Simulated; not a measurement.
**HfTi3O8: the cell at several levels of theory**

Aim: relax HfTi3O8 (rutile host) with PBE, r2SCAN and PBEsol and see how far the functionals disagree on the cell. This is a trial cell built on a prototype, not taken from a measured structure, and it needn't be the compound's ground state.

Program: an electronic-structure code. PAW datasets, plane waves, zero pressure. No spin polarisation and no zero-point or thermal motion; the cell was built from a prototype and may be hypothetical.

### 1 The cell

This is the cell as the run starts from it, not yet at rest; its lengths are not the crystal's.

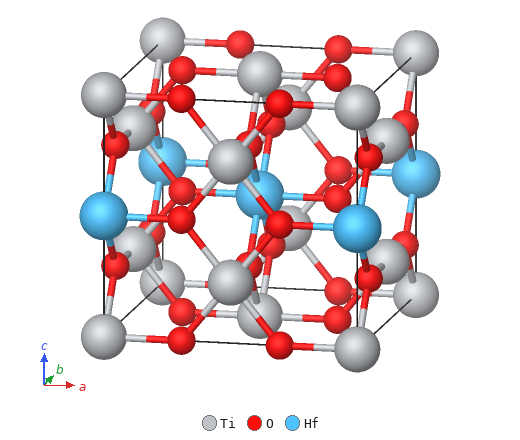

The cell seen slightly off an axis (titanium light grey, oxygen red, hafnium blue). The conventional cell is drawn.

The structure in full:

```cif
data_structure
_symmetry_space_group_name_H-M 'P 1'
_symmetry_Int_Tables_number 1
_cell_length_a 5.0864
_cell_length_b 5.0864
_cell_length_c 6.8480
_cell_angle_alpha 90.000
_cell_angle_beta 90.000
_cell_angle_gamma 90.000
_cell_volume 177.17
loop_
_atom_site_label
_atom_site_type_symbol
_atom_site_fract_x
_atom_site_fract_y
_atom_site_fract_z
_atom_site_occupancy
Ti1 Ti 0.50000 0.50000 0.25000 1
Ti2 Ti 0.00000 0.00000 0.00000 1
O1 O 0.19403 0.19403 0.25000 1
O2 O 0.80597 0.80597 0.25000 1
O3 O 0.69403 0.30597 0.00000 1
O4 O 0.30597 0.69403 0.00000 1
Ti3 Ti 0.50000 0.50000 0.75000 1
Hf1 Hf 0.00000 0.00000 0.50000 1
O5 O 0.19403 0.19403 0.75000 1
O6 O 0.80597 0.80597 0.75000 1
O7 O 0.69403 0.30597 0.50000 1
O8 O 0.30597 0.69403 0.50000 1
```

### 2 Relaxing with PBE

input.yaml reads:

```yaml
crystal:
  lattice:
    - [3.59665852, -3.59665852, 0.0]
    - [3.59665852, 3.59665852, 0.0]
    - [0.0, 0.0, 6.84801201]
  atoms:
    - { symbol: Ti, position: [0.5, 0.5, 0.25] }
    - { symbol: Ti, position: [0.0, 0.0, 0.0] }
    - { symbol: O, position: [0.1940277, 0.1940277, 0.25] }
    - { symbol: O, position: [0.8059723, 0.8059723, 0.25] }
    - { symbol: O, position: [0.6940277, 0.3059723, 0.0] }
    - { symbol: O, position: [0.3059723, 0.6940277, 0.0] }
    - { symbol: Ti, position: [0.5, 0.5, 0.75] }
    - { symbol: Hf, position: [0.0, 0.0, 0.5] }
    - { symbol: O, position: [0.1940277, 0.1940277, 0.75] }
    - { symbol: O, position: [0.8059723, 0.8059723, 0.75] }
    - { symbol: O, position: [0.6940277, 0.3059723, 0.5] }
    - { symbol: O, position: [0.3059723, 0.6940277, 0.5] }
kpoints:
  mp_grid: { grid: [4, 4, 4] }
hamiltonian:
  xc: pbe
scf:
  occupations: { method: fermi_dirac, width: 0.02 }
relax:
  f_tol: 0.005
  cell: {}
output:
  write_density: true
  write_potential: true
  elf: true
  volumetric_format: npy
```

What it wrote:

```text
Engine: dft, x86_64-unknown-linux-gnu
Pseudopotentials: kind: paw
Pseudopotential: Ti, paw, valence charge 12, recommended cutoff 420 eV (normal), Ti.paw
Pseudopotential: O, paw, valence charge 6, recommended cutoff 420 eV (normal), O.paw
Pseudopotential: Hf, paw, valence charge 26, recommended cutoff 420 eV (normal), Hf.paw
Functional definition: PBE
  parameter kappa = 0.804
  parameter beta = 0.06672455060314922
  exchange = pbe_x(kappa = kappa, mu = beta*pi^2/3)
  correlation = pbe_c(beta = beta)
Crystal: 12 atoms, lattice volume = 177.171 Å³
Basis set: ecut = 420 eV, 3479 PW (Γ), exchange–correlation on 72×72×96 points (8 copies of the dense FFT grid, shifted against one another)
Bands: 67, of which v1, the nominal top of the filled ones, is band 55 counted from 1 (54 counted from 0)
Symmetry: 8 space group operations
Space group: Cmmm (ITA 65), of the structure as read, at distance tolerance 5.6e-5 Å
k-points: 21 of 64
Non-local potential: Ti, projectors of the file, l = 0: 3, l = 1: 2, l = 2: 3, l = 3: 1
Non-local potential: O, projectors of the file, l = 0: 2, l = 1: 2, l = 2: 1
Non-local potential: Hf, projectors of the file, l = 0: 3, l = 1: 2, l = 2: 2, l = 3: 3
PAW form: soft (Blöchl's): semilocal exchange-correlation on the pseudo side does not see the compensation charge
PAW one-centre angular grid: Ti, 590 points (default); XC on 64 Gauss nodes
PAW one-centre angular grid: O, 110 points (default); XC on 64 Gauss nodes
PAW one-centre angular grid: Hf, 590 points (default); XC on 64 Gauss nodes
Initial density: superposition of atomic densities (neutral atoms: chi_scale 0, normalization atom), corrected by the library's trained network
Initial wavefunctions: pseudopotential atomic-orbital guess
Functional: x = pbe(κ = 0.804, μ = 0.2195149727645171), c = pbe(β = 0.06672455060314922)
SCF iter   1: F=—  HF=-27771.113033 eV  |F-HF|=—  |Δ(HF+E_count)|=         —  Δρ=3.30e-3  dr2=2.39e-2  ethr=1.77e-3  ⟨swp⟩=5.2  Hψ=4613  notcnv=0
preconditioner: auto → Resta (q_TF=auto, 2.520 Å⁻¹)  ε∞=9.1  [insulator: Δε(μ)=1.126 eV  Ē_g=8.668 eV  σ=0.020 eV  W_gap=1.00  n_scr=40 (ndim 8)  ℏωp=24.6 eV  f_vac=0.080  D(μ)=0.00/eV (n_scr^D=0)  ε∞_Penn≈9.1]
SCF iter   2: F=—  HF=-27771.115530 eV  |F-HF|=—  |Δ(HF+E_count)|=   2.50e-3  Δρ=2.49e-3  dr2=9.76e-3  ethr=2.17e-5  ⟨swp⟩=2.1  Hψ=2634  notcnv=0  defer=69
SCF iter   3: F=—  HF=-27771.115320 eV  |F-HF|=—  |Δ(HF+E_count)|=   2.11e-4  Δρ=1.26e-3  dr2=3.18e-3  ethr=8.87e-6  ⟨swp⟩=2.0  Hψ=2210  notcnv=0  defer=69
SCF iter   4: F=—  HF=-27771.115713 eV  |F-HF|=—  |Δ(HF+E_count)|=   3.94e-4  Δρ=7.51e-4  dr2=1.81e-3  ethr=2.89e-6  ⟨swp⟩=2.0  Hψ=2013  notcnv=0  defer=69
SCF iter   5: F=—  HF=-27771.115827 eV  |F-HF|=—  |Δ(HF+E_count)|=   1.14e-4  Δρ=1.85e-4  dr2=1.66e-4  ethr=1.64e-6  ⟨swp⟩=2.0  Hψ=1725  notcnv=0  defer=69
SCF iter   6: F=—  HF=-27771.115177 eV  |F-HF|=—  |Δ(HF+E_count)|=   6.50e-4  Δρ=1.40e-4  dr2=5.43e-5  ethr=1.51e-7  ⟨swp⟩=2.0  Hψ=2330  notcnv=0  defer=69
SCF iter   7: F=—  HF=-27771.115014 eV  |F-HF|=—  |Δ(HF+E_count)|=   1.63e-4  Δρ=4.61e-5  dr2=7.57e-6  ethr=4.94e-8  ⟨swp⟩=2.0  Hψ=1824  notcnv=0  defer=69
SCF iter   8: F=—  HF=-27771.115016 eV  |F-HF|=—  |Δ(HF+E_count)|=   1.84e-6  Δρ=3.91e-5  dr2=3.22e-6  ethr=6.88e-9  ⟨swp⟩=2.0  Hψ=2053  notcnv=0  defer=69
SCF iter   9: F=—  HF=-27771.115017 eV  |F-HF|=—  |Δ(HF+E_count)|=   4.78e-7  Δρ=1.96e-5  dr2=7.51e-7  ethr=2.92e-9  ⟨swp⟩=2.0  Hψ=1839  notcnv=0  defer=69
SCF iter  10: F=-27771.115017 eV  HF=-27771.115017 eV  |F-HF|=4.71e-8  |Δ(HF+E_count)|=   3.78e-7  Δρ=6.39e-6  dr2=8.00e-8  ethr=9.09e-11  ⟨swp⟩=6.0  Hψ=9027  notcnv=0
SCF 1 converged in 10 iterations: F = -27771.115017 eV  dr2 = 8.00e-8
relax step   1: F+E_penalty+E_count = -27771.11501695 eV  Δ(F+E_penalty+E_count) = +0.000e0 eV  max|allowed force component| = 1.231e0 eV/Å  Δτ_max = 0.0000 Å  P = -33.177 GPa  Ω = 177.171 Å³  (10 SCF iters, dr2 threshold 1.00e-7 eV, accepted)
[... from here on, the SCF cycles and remarks between the steps are left out ...]
relax step   2: F+E_penalty+E_count = -27775.04752385 eV  Δ(F+E_penalty+E_count) = -3.933e0 eV  max|allowed force component| = 1.045e0 eV/Å  Δτ_max = 0.0265 Å  P = -24.142 GPa  Ω = 157.486 Å³  energy of the carried Pulay correction = +7.589e-2 eV  (10 SCF iters, dr2 threshold 1.20e-6 eV, accepted)
relax step   3: F+E_penalty+E_count = -27777.18590200 eV  Δ(F+E_penalty+E_count) = -2.138e0 eV  max|allowed force component| = 4.328e-1 eV/Å  Δτ_max = 0.0470 Å  P = -7.572 GPa  Ω = 140.434 Å³  energy of the carried Pulay correction = +1.493e-1 eV  (10 SCF iters, dr2 threshold 1.20e-6 eV, accepted)
relax step   4: F+E_penalty+E_count = -27777.36542255 eV  Δ(F+E_penalty+E_count) = -1.795e-1 eV  max|allowed force component| = 1.475e-1 eV/Å  Δτ_max = 0.0430 Å  P = +2.876 GPa  Ω = 133.463 Å³  energy of the carried Pulay correction = +1.816e-1 eV  (8 SCF iters, dr2 threshold 1.20e-6 eV, accepted)
relax step   5: F+E_penalty+E_count = -27777.38827106 eV  Δ(F+E_penalty+E_count) = -2.285e-2 eV  max|allowed force component| = 6.967e-2 eV/Å  Δτ_max = 0.0094 Å  P = -0.128 GPa  Ω = 134.993 Å³  energy of the carried Pulay correction = +1.744e-1 eV  (7 SCF iters, dr2 threshold 1.20e-6 eV, accepted)
relax step   6: F+E_penalty+E_count = -27777.38936162 eV  Δ(F+E_penalty+E_count) = -1.091e-3 eV  max|allowed force component| = 1.314e-2 eV/Å  Δτ_max = 0.0034 Å  P = -0.082 GPa  Ω = 134.909 Å³  energy of the carried Pulay correction = +1.748e-1 eV  (6 SCF iters, dr2 threshold 3.03e-7 eV, accepted)
relax step   7: F+E_penalty+E_count = -27777.38987045 eV  Δ(F+E_penalty+E_count) = -5.088e-4 eV  max|allowed force component| = 6.802e-3 eV/Å  Δτ_max = 0.0006 Å  P = +0.018 GPa  Ω = 134.815 Å³  energy of the carried Pulay correction = +1.752e-1 eV  (6 SCF iters, dr2 threshold 4.53e-8 eV, accepted)
relax step   8: F+E_penalty+E_count = -27777.38984217 eV  Δ(F+E_penalty+E_count) = +2.827e-5 eV  max|allowed force component| = 5.119e-4 eV/Å  Δτ_max = 0.0005 Å  P = -0.001 GPa  Ω = 134.822 Å³  energy of the carried Pulay correction = +1.752e-1 eV  (6 SCF iters, dr2 threshold 2.89e-9 eV, accepted)
relax step   9: F+E_penalty+E_count = -27777.34380820 eV  Δ(F+E_penalty+E_count) = +4.603e-2 eV  max|allowed force component| = 8.174e-4 eV/Å  Δτ_max = 0.0000 Å  P = -0.736 GPa  Ω = 134.822 Å³  stress off target by 7.40e-1 GPa  SCF on the basis re-selected at this cell (its energy is not comparable with the rows above)  (9 SCF iters)
relax step  10: F+E_penalty+E_count = -27777.34718102 eV  Δ(F+E_penalty+E_count) = -3.373e-3 eV  max|allowed force component| = 8.543e-3 eV/Å  Δτ_max = 0.0017 Å  P = +0.051 GPa  Ω = 134.308 Å³  energy of the carried Pulay correction = +2.271e-3 eV  (6 SCF iters, dr2 threshold 1.20e-6 eV, accepted)
relax step  11: F+E_penalty+E_count = -27777.34705921 eV  Δ(F+E_penalty+E_count) = +1.218e-4 eV  max|allowed force component| = 5.905e-4 eV/Å  Δτ_max = 0.0003 Å  P = +0.001 GPa  Ω = 134.339 Å³  energy of the carried Pulay correction = +2.136e-3 eV  (5 SCF iters, dr2 threshold 1.54e-8 eV, accepted)
relax step  12: F+E_penalty+E_count = -27777.34492949 eV  Δ(F+E_penalty+E_count) = +2.130e-3 eV  max|allowed force component| = 6.290e-4 eV/Å  Δτ_max = 0.0000 Å  P = -0.022 GPa  Ω = 134.339 Å³  stress off target by 2.81e-2 GPa  SCF on the basis re-selected at this cell (its energy is not comparable with the rows above)  (6 SCF iters)
basis re-selected at this cell: Δ(F+E_penalty+E_count) = +2.130e-3 eV, ΔP = -0.024 GPa vs the last step (what re-selecting the basis moved, of the pressure what is left beyond the Pulay correction that the steps carried, after the strain that the cell walked since its last selection, with what the two solves' SCF thresholds leave and, on support functions, any second-order correction that the steps lacked; it is no measure of the basis error at this ecutwfc). This SCF's stress stands 2.81e-2 GPa from its target on what of the cell is left free (relax.cell.stress_tol is 5.00e-2 GPa) and its largest allowed force component is 6.29e-4 eV/Å (relax.f_tol is 5.00e-3 eV/Å): within both
SCF converged after 6 iterations
Free energy (F): -27777.344929 eV
Harris-Foulkes:  -27777.344929 eV  (|F-HF|=1.46e-11)
Internal energy: -27777.344929 eV  (E = F + TS)
E sigma→0 (E₀):  -27777.344929 eV
Fermi energy:    10.723995 eV
--- Per-component energies (eV) ---
  E_band       = -709.270622
  E_kinetic    = 2635.807878
  E_local      = -11707.668073  (includes V_loc(G=0)·N_el)
  E_nonlocal   = -852.359994
  E_hartree    = 4981.661775
  E_xc         = -1185.221594
  E_vxc        = -1388.463995  (∫ρ·V_xc dr)
  E_paw        = -11325.882392  (= ΣΔE_a)
  E_vpaw       = 640.070084  (= ΣTr[D̂ρ^β])
  E_aug_tail   = 0.020217  (compensation charges beyond the density's cutoff)
  E_ewald      = -10323.702745
  E_smearing   = -0.000000  (= −TS)
  E_closure    = -0.000000  (closes the sum)
  Σ components = -27777.344929   (vs F -27777.344929, Δ=0.00e0)
--- Forces (eV/Å), atoms counted from 1 ---
  atom   1  Ti     0.00000000     0.00000000     0.00013088
  atom   2  Ti     0.00000000     0.00000000     0.00000000
  atom   3  O     -0.00062903     0.00000000    -0.00026223
  atom   4  O      0.00062903     0.00000000    -0.00026223
  atom   5  O      0.00000000    -0.00059765     0.00000000
  atom   6  O      0.00000000     0.00059765     0.00000000
  atom   7  Ti     0.00000000     0.00000000    -0.00013088
  atom   8  Hf    -0.00000000     0.00000000     0.00000000
  atom   9  O     -0.00062903     0.00000000     0.00026223
  atom  10  O      0.00062903     0.00000000     0.00026223
  atom  11  O      0.00000000    -0.00026913     0.00000000
  atom  12  O      0.00000000     0.00026913     0.00000000
  max |Σ_I F_I| component: 3.47e-18 eV/Å
--- Stress (GPa, compression-positive) ---
       -0.022434       0.000000       0.000000
        0.000000      -0.028075       0.000000
        0.000000       0.000000      -0.016220
  P = ⅓ Tr σ = -0.0222 GPa (-0.222 kbar)
--- Band table (eV; the first three rows and the last of 21) ---
  k-point 0: bands = ["-50.8530", "-47.1884", "-47.1582", "-47.0995", "-23.6370", "-23.4729", "-23.4485", "-23.4149", "-23.3644", "-23.3556", "-23.2841", "-23.2823", "-23.2809", "-19.7383", "-19.6756", "-19.6307", "-8.2211", "-7.2298", "-7.0696", "-6.8245", "-6.8028", "-6.7487", "-6.4609", "-6.3562", "-0.6980", "-0.6931", "-0.6930", "-0.6802", "-0.6688", "-0.6619", "-0.6597", "4.1335", "4.6040", "5.1395", "5.3920", "5.5877", "6.0661", "6.0918", "6.2085", "6.2481", "6.2853", "6.3271", "7.0191", "7.1412", "7.2829", "7.4841", "7.6194", "7.7683", "7.9261", "8.2682", "8.5804", "9.0560", "9.3207", "9.3250", "9.7498", "11.8385", "12.0888", "12.2141", "12.2522", "12.6140", "12.6769", "12.6929", "13.3262", "13.4607", "14.0876", "14.6684", "15.0108"]
[... 3 lines left out ...]
--- Relaxed structure (10 steps of the walk, 10 accepted, 2 SCFs on fresh bases) ---
  F+E_penalty+E_count = -27777.34492949 eV   max|allowed force component| = 6.290e-4 eV/Å   (the final SCF, on the basis selected at the relaxed cell)
  cell:  # Å, volume = 134.3386 Å³
    - [3.3126248788432378, -3.335720243744844, 0.0]
    - [3.3126248788432378, 3.335720243744844, 0.0]
    - [0.0, 0.0, 6.07867415099285]
  atoms:
    - { symbol: Ti, position: [0.5, 0.5, 0.24445649482961332] }
    - { symbol: Ti, position: [-1.5072353497789154e-20, -1.5072353497789154e-20, 2.0977881996198384e-19] }
    - { symbol: O, position: [0.1994185472596446, 0.1994185472596446, 0.2362293790310332] }
    - { symbol: O, position: [0.8005814527403555, 0.8005814527403555, 0.2362293790310332] }
    - { symbol: O, position: [0.6936761526937132, 0.30632384730628676, 2.0977881996198384e-19] }
    - { symbol: O, position: [0.30632384730628676, 0.6936761526937132, 2.0977881996198384e-19] }
    - { symbol: Ti, position: [0.5, 0.5, 0.7555435051703866] }
    - { symbol: Hf, position: [-1.5072353497789142e-20, -1.5072353497789142e-20, 0.49999999999999994] }
    - { symbol: O, position: [0.1994185472596446, 0.1994185472596446, 0.7637706209689669] }
    - { symbol: O, position: [0.8005814527403555, 0.8005814527403555, 0.7637706209689669] }
    - { symbol: O, position: [0.6866817213316858, 0.31331827866831424, 0.49999999999999994] }
    - { symbol: O, position: [0.31331827866831424, 0.6866817213316858, 0.49999999999999994] }
```

It took 32 s on 1 × NVIDIA H100 80GB HBM3 with 2 threads of AMD EPYC 7R13 (Zen 3), shared host; peak host memory 1.2 GiB.

The path of the relaxation:

| step | energy change (meV/atom) | largest force (eV/Å) | pressure (GPa) | volume (Å³/atom) |
| --- | --- | --- | --- | --- |
| 1 | 0.0 | 1.2314 | -33.18 | 14.764 |
| 2 | -327.7 | 1.0449 | -24.14 | 13.124 |
| 3 | -505.9 | 0.4328 | -7.57 | 11.703 |
| 4 | -520.9 | 0.1475 | 2.88 | 11.122 |
| 5 | -522.8 | 0.0697 | -0.13 | 11.249 |
| 6 | -522.9 | 0.0131 | -0.08 | 11.242 |
| 7 | -522.9 | 0.0068 | 0.02 | 11.235 |
| 8 | -522.9 | 0.0005 | 0.00 | 11.235 |
| 9 | -519.1 | 0.0008 | -0.74 | 11.235 |
| 10 | -519.3 | 0.0085 | 0.05 | 11.192 |
| 11 | -519.3 | 0.0006 | 0.00 | 11.195 |
| 12 | -519.2 | 0.0006 | -0.02 | 11.195 |

Steps 9, 12 solve the same cell on a plane-wave basis chosen anew, so the energy can jump there without a move.

The table lists every geometry solved, with passes on a fresh basis, whose energies don't compare exactly with the rows above.

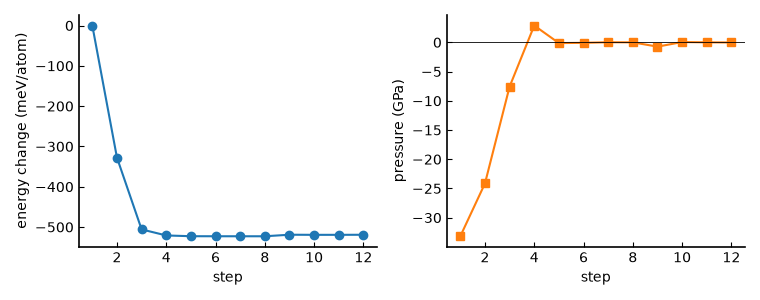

Energy (left) and pressure (right) by step.

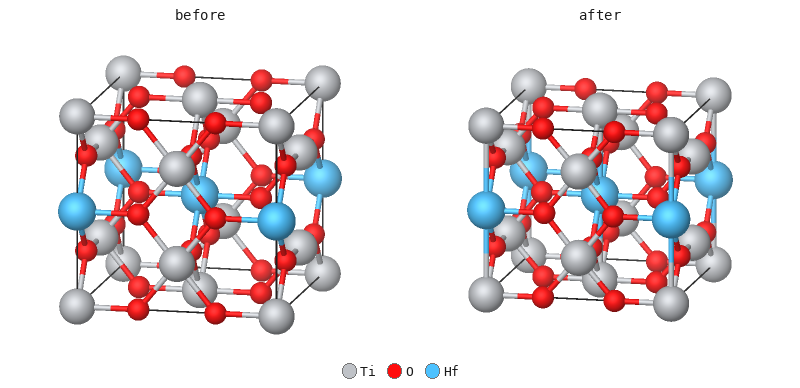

Before and after, at one scale.

```
                       before   after    change
                a (Å)   7.193   6.625   -7.90 %
                b (Å)   7.193   6.671   -7.26 %
                c (Å)   6.848   6.079  -11.23 %
     volume (Å³/atom)  14.764  11.195  -24.18 %
shortest distance (Å)   2.201   1.951  -11.34 %
          space group    Cmmm    Cmmm      same
```

Axes a, b and c in the maps are those of this run's conventional cell (a, b, c = 6.625, 6.671, 6.079 Å).

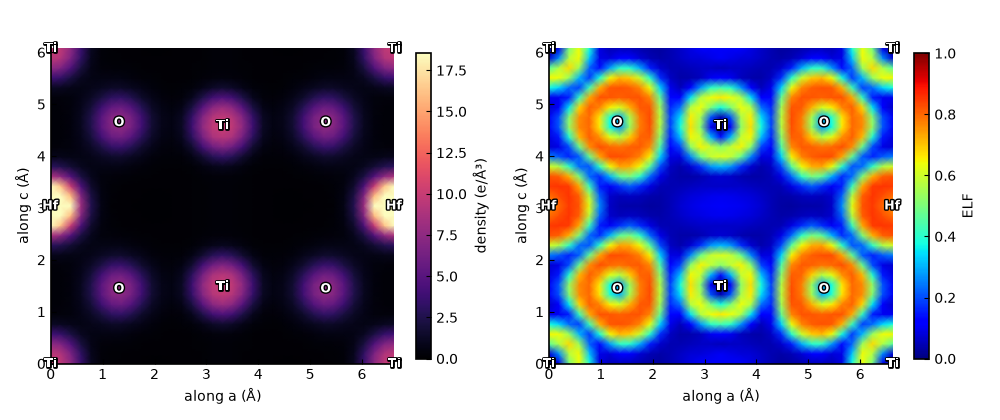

Density (left) and ELF (right) in a lattice plane of the grid's cell (edges 6.63 and 6.08 Å, at 0.000 of the third edge), which holds Ti and O and Hf. Only atoms in the plane are labelled; the density scale stops at 18.54 e/Å³. Both are smooth fields of the valence electrons: close to the nuclei they are not physical.

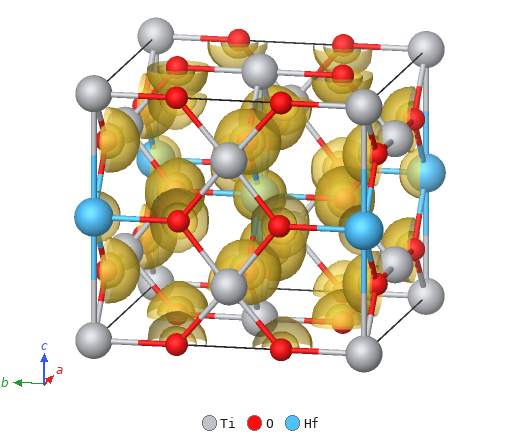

Surface of ELF = 0.77, drawn in one cell.

Outside the cores ELF peaks at 0.83 in the shell around O, 0.6 Å from O.

(Part 1 of 3 ends here.)
